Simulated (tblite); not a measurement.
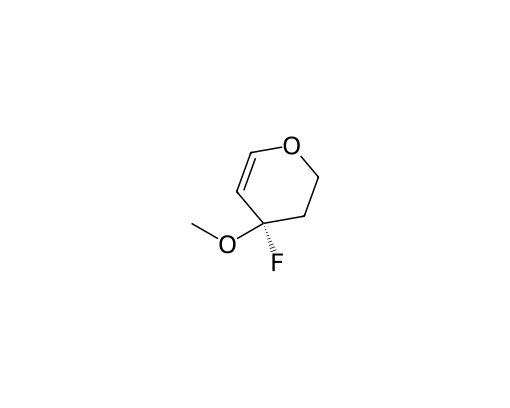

Figure made from data computed with tblite.

Q: Transcribe the drawing into SMILES.

A: CO[C@@]1(F)C=COCC1

Q: Give the formula, hydrogens included.

A: C6H9FO2.

Q: An optimisation with GFN2-xTB gave a structure of which point group?

A: C1.

Timing: the GFN2-xTB harmonic vibrations run behind this (18 atoms in its input) took 0.44 s of wall time on one thread of Intel Xeon 6975P-C, with a peak memory of 0.18 GiB. The host was shared with other jobs, which can slow a run.
